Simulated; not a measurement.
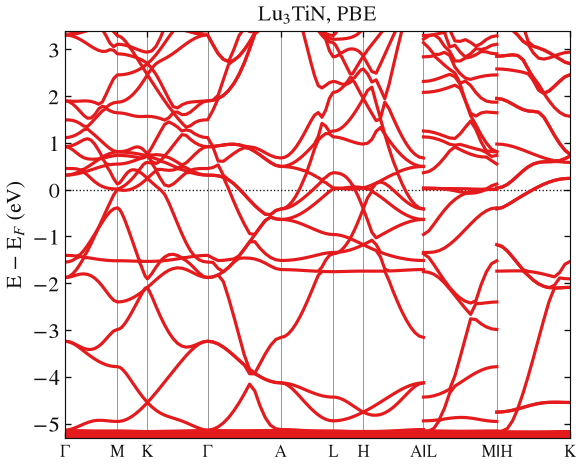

Band structure of Lu₃TiN, space group P6/mmm, 5 atoms in the cell. Level of theory: DFT PBE, scalar-relativistic, plane waves, PAW, no spin polarisation, 6×6×10 k mesh, 420 eV cutoff, Gaussian smearing of 0.1 eV. Energies are counted from the Fermi level.

A metal: 4 bands cross the Fermi level along this path. At A the nearest levels lie 0.41 eV below and 0.49 eV above the Fermi level.

The structure is an invented one, so it need not be a known or stable phase. Spin-orbit coupling is left out, which matters for Lu.

Timing: the PBE single point behind this (5 atoms in its input) needed 80 s of wall time on one thread of Arm Neoverse V2, with a peak memory of 0.73 GiB. The host was shared with other jobs. The program was a development build.
